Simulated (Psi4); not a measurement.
## Single-point calculation of CH4FSi (charge +1)

The run: single-point calculation of CH4FSi, charge +1. Method and program: MP2/cc-pVQZ-F12, RHF (Psi4 1.11).

The geometry is that of the parent species in another charge or spin state. The geometry comes from this level: PBE0-D4/def2-TZVP.

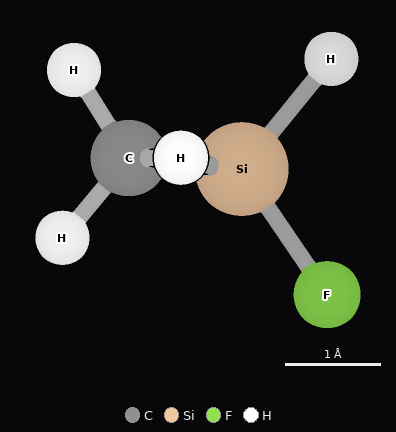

The structure as given in the input (ball-and-stick view, seen at a tilt). Bond lengths as drawn: C–H 1.09 Å, C–Si 1.86 Å, F–Si 1.61 Å and H–Si 1.49 Å.

### Summary

```tsv
quantity	value
outcome	converged
total energy	−428.964731 hartree
SCF energy	−428.383976 hartree
MP2 energy	−428.964731 hartree
correlation energy	−0.580755 hartree
basis functions	406
HOMO of the SCF reference	−19.24 eV
LUMO of the SCF reference	−7.35 eV
hardware	1 thread of Intel Xeon (Sapphire Rapids), 16 GiB of memory available, shared host
wall time	20 s
peak memory	1.6 GiB
```

### Input file (ch4fsi.in)
```
memory 1600 mb

molecule mol {
  1 1
  C     -1.23493602     0.73604833    -0.56313839
  Si     1.73363475    -1.12268629    -0.19672049
  F      1.21074753    -3.42569552     1.71889488
  H     -2.73046528    -0.39268509    -1.42504247
  H     -0.88854922     2.38275567    -1.76065783
  H     -1.89104893     1.39518480     1.28425787
  H      3.80080615     0.42707810     0.94240642
  units au
  symmetry c1
}

set basis cc-pVQZ-F12
set reference rhf
set puream true
set scf_type df
set num_frozen_docc 7

e_tot, wfn = energy('mp2', return_wfn=True)
print_variables()
```

Launch command:
```bash
psi4 -n 1 ch4fsi.in ch4fsi.out
```

### Output
```
Psi4 1.11 release

   => Loading Basis Set <=

    Name: CC-PVQZ-F12
    Role: ORBITAL
    Keyword: BASIS

         ---------------------------------------------------------
                                   SCF
                              RHF Reference
                        1 Threads,   1525 MiB Core
         ---------------------------------------------------------

  ==> Geometry <==

    Molecular point group: c1
    Full point group: C1

    Geometry (in Bohr), charge = 1, multiplicity = 1:

       Center              X                  Y                   Z               Mass
    ------------   -----------------  -----------------  -----------------  -----------------
         C           -2.107259732284     2.066341850178    -0.871493591728    12.000000000000
         SI           0.861311037716     0.207607230178    -0.505075691728    27.976926534650
         F            0.338423817716    -2.095401999822     1.410539678272    18.998403162730
         H           -3.602788992284     0.937608430178    -1.733397671728     1.007825032230
         H           -1.760872932284     3.713049190178    -2.069013031728     1.007825032230
         H           -2.763372642284     2.725478320178     0.975902668272     1.007825032230
         H            2.928482437716     1.757371620178     0.634051218272     1.007825032230

  Running in c1 symmetry.

  Rotational constants: A =      0.75453  B =      0.22857  C =      0.18675 [cm^-1]
  Rotational constants: A =  22620.26888  B =   6852.29572  C =   5598.55578 [MHz]
  Nuclear repulsion =  106.882452003914793

  Charge       = 1
  Multiplicity = 1
  Electrons    = 32
  Nalpha       = 16
  Nbeta        = 16

  ==> Algorithm <==

  SCF Algorithm Type is DF.
  DIIS enabled.
  MOM disabled.
  Fractional occupation disabled.
  Guess Type is SAD.
  Energy threshold   = 1.00e-08
  Density threshold  = 1.00e-08
  Integral threshold = 1.00e-12

  ==> Primary Basis <==

  Basis Set: CC-PVQZ-F12
    Blend: CC-PVQZ-F12
    Number of shells: 120
    Number of basis functions: 406
    Number of Cartesian functions: 502
    Spherical Harmonics?: true
    Max angular momentum: 4

   => Loading Basis Set <=

    Name: (CC-PVQZ-F12 AUX)
    Role: JKFIT
    Keyword: DF_BASIS_SCF

  ==> Integral Setup <==

  DFHelper Memory: AOs need 1.013 GiB; user supplied 1.118 GiB.
  SCF_SUBTYPE=INCORE selected. In-core MEM_DF algorithm will be used.
  Using in-core AOs.

  ==> MemDFJK: Density-Fitted J/K Matrices <==

    J tasked:                   Yes
    K tasked:                   Yes
    wK tasked:                   No
    Memory [MiB]:              1144
    Algorithm:                 Core
    Schwarz Cutoff:           1E-12
    Mask sparsity (%):       3.0066
    Fitting Condition:        1E-10

   => Auxiliary Basis Set <=

  Basis Set: (CC-PVQZ-F12 AUX)
    Blend: CC-PV5Z-JKFIT
    Number of shells: 175
    Number of basis functions: 805
    Number of Cartesian functions: 1159
    Spherical Harmonics?: true
    Max angular momentum: 6

  Minimum eigenvalue in the overlap matrix is 9.5230505261E-06.
  Reciprocal condition number of the overlap matrix is 8.0518050725E-07.
    Using symmetric orthogonalization.

  ==> Pre-Iterations <==

  SCF Guess: Superposition of Atomic Densities via on-the-fly atomic UHF (no occupation information).

   -------------------------
    Irrep   Nso     Nmo
   -------------------------
     A        406     406
   -------------------------
    Total     406     406
   -------------------------

  ==> Iterations <==

                           Total Energy        Delta E     RMS |[F,P]|

   @DF-RHF iter SAD:  -427.81211599961000   -4.27812e+02   0.00000e+00
   @DF-RHF iter   1:  -428.25376279038579   -4.41647e-01   1.23584e-03 DIIS/ADIIS
   @DF-RHF iter   2:  -428.35471046757050   -1.00948e-01   6.83463e-04 DIIS/ADIIS
   @DF-RHF iter   3:  -428.38175083121263   -2.70404e-02   1.24899e-04 DIIS/ADIIS
   @DF-RHF iter   4:  -428.38354442516550   -1.79359e-03   4.44794e-05 DIIS
   @DF-RHF iter   5:  -428.38390490829431   -3.60483e-04   1.58099e-05 DIIS
   @DF-RHF iter   6:  -428.38396216291056   -5.72546e-05   4.96548e-06 DIIS
   @DF-RHF iter   7:  -428.38397383579570   -1.16729e-05   1.77757e-06 DIIS
   @DF-RHF iter   8:  -428.38397560490364   -1.76911e-06   4.83394e-07 DIIS
   @DF-RHF iter   9:  -428.38397572391875   -1.19015e-07   1.21423e-07 DIIS
   @DF-RHF iter  10:  -428.38397572980409   -5.88534e-09   3.25184e-08 DIIS
   @DF-RHF iter  11:  -428.38397573015732   -3.53225e-10   6.05375e-09 DIIS
  Energy and wave function converged.

  ==> Post-Iterations <==

    Orbital Energies [Eh]
    ---------------------

    Doubly Occupied:

       1A    -69.139371     2A    -26.527035     3A    -11.454897
       4A     -6.476472     5A     -4.583237     6A     -4.580742
       7A     -4.580009     8A     -1.818291     9A     -1.187701
      10A     -0.988224    11A     -0.902280    12A     -0.887858
      13A     -0.843035    14A     -0.789089    15A     -0.780827
      16A     -0.706932

    Virtual:

      17A     -0.270052    18A     -0.107341    19A     -0.099326
      20A     -0.087478    21A     -0.073443    22A     -0.053081
      23A     -0.049591    24A     -0.040117    25A     -0.032546
      26A     -0.025008    27A     -0.006730    28A     -0.001953
      29A      0.008629    30A      0.014287    31A      0.045875
      32A      0.061746    33A      0.063484    34A      0.065419
      35A      0.077214    36A      0.092015    37A      0.095631
      38A      0.109752    39A      0.114997    40A      0.125799
      41A      0.131713    42A      0.147312    43A      0.157874
      44A      0.168029    45A      0.182570    46A      0.218361
      47A      0.234249    48A      0.242875    49A      0.278934
      50A      0.296429    51A      0.318384    52A      0.327142
      53A      0.356368    54A      0.369159    55A      0.370667
      56A      0.391211    57A      0.413915    58A      0.424057
      59A      0.438344    60A      0.442857    61A      0.454236
      62A      0.461744    63A      0.477392    64A      0.487422
      65A      0.493120    66A      0.506824    67A      0.511764
      68A      0.551576    69A      0.556609    70A      0.567426
      71A      0.571890    72A      0.586106    73A      0.594877
      74A      0.606284    75A      0.617445    76A      0.629001
      77A      0.632022    78A      0.662163    79A      0.682360
      80A      0.706299    81A      0.712521    82A      0.736768
      83A      0.777292    84A      0.791862    85A      0.797311
      86A      0.821937    87A      0.829982    88A      0.865917
      89A      0.899795    90A      0.912257    91A      0.923679
      92A      0.940173    93A      0.970816    94A      0.986121
      95A      1.014015    96A      1.023279    97A      1.054845
      98A      1.071612    99A      1.096800   100A      1.120379
     101A      1.125363   102A      1.136221   103A      1.162616
     104A      1.169099   105A      1.180612   106A      1.210988
     107A      1.215533   108A      1.225491   109A      1.246112
     110A      1.246861   111A      1.272576   112A      1.286009
     113A      1.311045   114A      1.325119   115A      1.343103
     116A      1.356114   117A      1.388048   118A      1.395210
     119A      1.415570   120A      1.417335   121A      1.441115
     122A      1.452281   123A      1.472923   124A      1.491644
     125A      1.520807   126A      1.521992   127A      1.540905
     128A      1.567998   129A      1.578796   130A      1.587031
     131A      1.598816   132A      1.616829   133A      1.625783
     134A      1.643484   135A      1.656131   136A      1.684598
     137A      1.708989   138A      1.730546   139A      1.737887
     140A      1.776559   141A      1.803066   142A      1.812828
     143A      1.828963   144A      1.840703   145A      1.858296
     146A      1.870278   147A      1.916537   148A      1.956470
     149A      1.988685   150A      1.998587   151A      2.006424
     152A      2.045823   153A      2.066692   154A      2.088878
     155A      2.111109   156A      2.146684   157A      2.183866
     158A      2.207796   159A      2.218574   160A      2.237445
     161A      2.239242   162A      2.260002   163A      2.283391
     164A      2.310720   165A      2.328767   166A      2.345447
     167A      2.360018   168A      2.397679   169A      2.404302
     170A      2.416879   171A      2.444861   172A      2.465101
     173A      2.473242   174A      2.487888   175A      2.503593
     176A      2.546009   177A      2.550361   178A      2.568300
     179A      2.572993   180A      2.579788   181A      2.618847
     182A      2.634369   183A      2.657574   184A      2.678967
     185A      2.690838   186A      2.712384   187A      2.719908
     188A      2.747174   189A      2.802642   190A      2.825621
     191A      2.847291   192A      2.862206   193A      2.877452
     194A      2.886557   195A      2.904563   196A      2.936134
     197A      2.966909   198A      2.985993   199A      3.027945
     200A      3.054713   201A      3.075235   202A      3.099978
     203A      3.117425   204A      3.138466   205A      3.158872
     206A      3.169238   207A      3.175105   208A      3.197689
     209A      3.215099   210A      3.257403   211A      3.264361
     212A      3.296993   213A      3.321415   214A      3.332050
     215A      3.358106   216A      3.403034   217A      3.406035
     218A      3.441170   219A      3.468076   220A      3.506573
     221A      3.528639   222A      3.569486   223A      3.587721
     224A      3.630900   225A      3.681988   226A      3.690837
     227A      3.738523   228A      3.745489   229A      3.793778
     230A      3.832272   231A      3.845603   232A      3.855562
     233A      3.864327   234A      3.896430   235A      3.925731
     236A      3.934612   237A      3.943054   238A      3.986974
     239A      3.996667   240A      4.030428   241A      4.043341
     242A      4.061407   243A      4.113862   244A      4.170210
     245A      4.184390   246A      4.233842   247A      4.277100
     248A      4.299030   249A      4.311412   250A      4.380135
     251A      4.477070   252A      4.524091   253A      4.573206
     254A      4.594332   255A      4.610187   256A      4.618973
     257A      4.647047   258A      4.679205   259A      4.683145
     260A      4.734777   261A      4.786147   262A      4.812930
     263A      4.840962   264A      4.868890   265A      4.948751
     266A      4.968559   267A      4.981683   268A      4.999924
     269A      5.045332   270A      5.128281   271A      5.141458
     272A      5.195976   273A      5.203326   274A      5.216871
     275A      5.288412   276A      5.349712   277A      5.375860
     278A      5.434686   279A      5.517929   280A      5.563534
     281A      5.629890   282A      5.687163   283A      5.718717
     284A      5.734529   285A      5.764281   286A      5.764910
     287A      5.778652   288A      5.867504   289A      5.955990
     290A      5.977427   291A      6.059504   292A      6.119958
     293A      6.151175   294A      6.215003   295A      6.246618
     296A      6.317239   297A      6.398968   298A      6.472776
     299A      6.540566   300A      6.602514   301A      6.636189
     302A      6.744240   303A      6.796609   304A      6.858812
     305A      6.895273   306A      6.974616   307A      7.082445
     308A      7.211258   309A      7.236413   310A      7.334688
     311A      7.408477   312A      7.424634   313A      7.454113
     314A      7.474698   315A      7.753743   316A      7.781039
     317A      7.786832   318A      7.794968   319A      7.850703
     320A      7.885012   321A      7.904330   322A      7.920008
     323A      7.936991   324A      8.024209   325A      8.064954
     326A      8.113987   327A      8.251904   328A      8.594872
     329A      8.712678   330A      8.733400   331A      8.739561
     332A      9.033937   333A      9.066986   334A      9.093142
     335A      9.975918   336A     10.467675   337A     10.776709
     338A     10.825185   339A     10.955800   340A     11.020961
     341A     11.110533   342A     11.283331   343A     11.454124
     344A     11.817462   345A     11.821867   346A     11.884077
     347A     11.893802   348A     12.035670   349A     12.055504
     350A     12.095295   351A     12.125173   352A     12.151015
     353A     12.303745   354A     12.431277   355A     12.449320
     356A     12.456594   357A     12.633541   358A     12.688013
     359A     12.840171   360A     12.867851   361A     13.057493
     362A     13.315545   363A     13.349298   364A     13.456731
     365A     13.770760   366A     14.005165   367A     14.649194
     368A     14.670674   369A     14.748591   370A     14.776106
     371A     15.047708   372A     16.131994   373A     16.295821
     374A     16.336834   375A     17.060785   376A     17.258896
     377A     18.038459   378A     18.531697   379A     18.589425
     380A     18.672762   381A     18.972535   382A     19.095914
     383A     20.582998   384A     20.594285   385A     20.679594
     386A     20.713471   387A     20.929581   388A     20.969801
     389A     21.014301   390A     25.640972   391A     25.685335
     392A     25.697418   393A     32.049363   394A     32.082147
     395A     32.188323   396A     32.233529   397A     32.467047
     398A     39.197994   399A     47.874661   400A     56.741857
     401A     56.910871   402A     57.661404   403A     58.971100
     404A     59.389938   405A     59.579867   406A     78.287725

    Final Occupation by Irrep:
              A
    DOCC [    16 ]
    NA   [    16 ]
    NB   [    16 ]

  @DF-RHF Final Energy:  -428.38397573015732

   => Energetics <=

    Nuclear Repulsion Energy =            106.8824520039147927
    One-Electron Energy =                -798.0408592351193420
    Two-Electron Energy =                 262.7744315010472747
    Total Energy =                       -428.3839757301573172

Computation Completed

Properties will be evaluated at   0.000000,   0.000000,   0.000000 [a0]

Properties computed using the SCF density matrix

 Multipole Moments:

 ------------------------------------------------------------------------------------
     Multipole            Electronic (a.u.)      Nuclear  (a.u.)        Total (a.u.)
 ------------------------------------------------------------------------------------

 L = 1.  Multiply by 2.5417464519 to convert [e a0] to [Debye]
 Dipole X            :          3.1637771           -2.7379416            0.4258354
 Dipole Y            :         -4.6134967            5.5794419            0.9659452
 Dipole Z            :          0.4623016           -1.7976209           -1.3353194
 Magnitude           :                                                    1.7021938

 ------------------------------------------------------------------------------------

	total time  =         14 seconds =       0.23 minutes

  //>>>>>>>>>>>>>>>>>>>>>>>>>>>>>>>>>>>//
  //               DFMP2               //
  //<<<<<<<<<<<<<<<<<<<<<<<<<<<<<<<<<<<//

   => Loading Basis Set <=

    Name: (CC-PVQZ-F12 AUX)
    Role: RIFIT
    Keyword: DF_BASIS_MP2

	 --------------------------------------------------------
	                          DF-MP2
	      2nd-Order Density-Fitted Moller-Plesset Theory
	              RMP2 Wavefunction,   1 Threads

	 --------------------------------------------------------

   => Auxiliary Basis Set <=

  Basis Set: (CC-PVQZ-F12 AUX)
    Blend: CC-PV5Z-RI
    Number of shells: 210
    Number of basis functions: 980
    Number of Cartesian functions: 1413
    Spherical Harmonics?: true
    Max angular momentum: 6

	 --------------------------------------------------------
	                 NBF =   406, NAUX =   980
	 --------------------------------------------------------
	   CLASS    FOCC     OCC    AOCC    AVIR     VIR    FVIR
	   PAIRS       7      16       9     390     390       0
	 --------------------------------------------------------

	-----------------------------------------------------------
	 ==================> DF-MP2 Energies <====================
	-----------------------------------------------------------
	 Reference Energy          =    -428.3839757301573172 [Eh]
	 Singles Energy            =      -0.0000000000000000 [Eh]
	 Same-Spin Energy          =      -0.1284825636049469 [Eh]
	 Opposite-Spin Energy      =      -0.4522722484342263 [Eh]
	 Correlation Energy        =      -0.5807548120391732 [Eh]
	 Total Energy              =    -428.9647305421964916 [Eh]
	-----------------------------------------------------------
	 ================> DF-SCS-MP2 Energies <==================
	-----------------------------------------------------------
	 SCS Same-Spin Scale       =       0.3333333333333333 [-]
	 SCS Opposite-Spin Scale   =       1.2000000000000000 [-]
	 SCS Same-Spin Energy      =      -0.0428275212016490 [Eh]
	 SCS Opposite-Spin Energy  =      -0.5427266981210715 [Eh]
	 SCS Correlation Energy    =      -0.5855542193227206 [Eh]
	 SCS Total Energy          =    -428.9695299494800338 [Eh]
	-----------------------------------------------------------

	total time  =          5 seconds =       0.08 minutes

  Variable Map:
  ----------------------------------------------------------------------------
  "CURRENT CORRELATION ENERGY"           =>      -0.580754812039
  "CURRENT ENERGY"                       =>    -428.964730542196
  "CURRENT REFERENCE ENERGY"             =>    -428.383975730157
  "CUSTOM SCS-MP2 CORRELATION ENERGY"    =>      -0.585554219323
  "CUSTOM SCS-MP2 TOTAL ENERGY"          =>    -428.969529949480
  "DD SOLVATION ENERGY"                  =>       0.000000000000
  "HF KINETIC ENERGY"                    =>     428.085196850367
  "HF POTENTIAL ENERGY"                  =>    -856.469172580524
  "HF TOTAL ENERGY"                      =>    -428.383975730157
  "HF VIRIAL RATIO"                      =>       2.000697942564
  "MP2 CORRELATION ENERGY"               =>      -0.580754812039
  "MP2 DOUBLES ENERGY"                   =>      -0.580754812039
  "MP2 OPPOSITE-SPIN CORRELATION ENERGY" =>      -0.452272248434
  "MP2 SAME-SPIN CORRELATION ENERGY"     =>      -0.128482563605
  "MP2 SINGLES ENERGY"                   =>      -0.000000000000
  "MP2 TOTAL ENERGY"                     =>    -428.964730542196
  "NUCLEAR REPULSION ENERGY"             =>     106.882452003915
  "ONE-ELECTRON ENERGY"                  =>    -798.040859235119
  "PCM POLARIZATION ENERGY"              =>       0.000000000000
  "PE ENERGY"                            =>       0.000000000000
  "SCF ITERATION ENERGY"                 =>    -428.383975730157
  "SCF ITERATIONS"                       =>      11.000000000000
  "SCF TOTAL ENERGY"                     =>    -428.383975730157
  "SCS-MP2 CORRELATION ENERGY"           =>      -0.585554219323
  "SCS-MP2 TOTAL ENERGY"                 =>    -428.969529949480
  "TWO-ELECTRON ENERGY"                  =>     262.774431501047

  Array Variable Map:
  ----------------------------------------------------------------------------
  "CURRENT DIPOLE"                       =>       0.425835415522 ... -1.335319393932 1 by 3
  "SCF DIPOLE"                           =>       0.425835415522 ... -1.335319393932 1 by 3
  "SCF TOTAL ENERGIES"                   =>    -427.812115999610 ... -428.383975730157 1 by 12

    Psi4 run time: 0:00:19.22
```

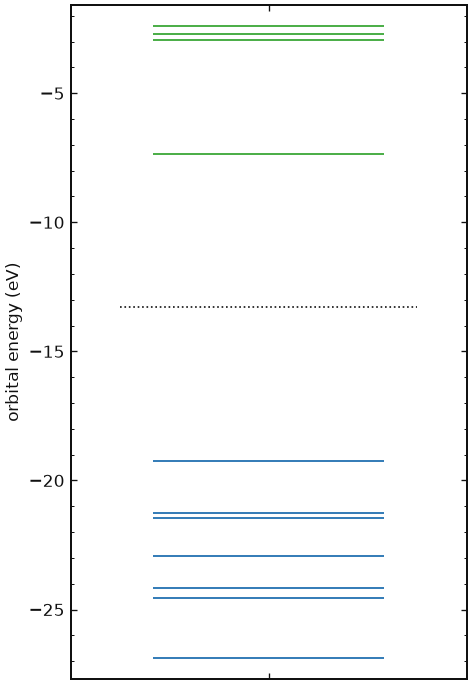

Orbital energies near the frontier (SCF reference); the dotted line parts filled from empty levels, and levels within 0.02 eV of each other stand side by side. Highest filled −19.24 eV, lowest empty −7.35 eV, 11.89 eV apart.
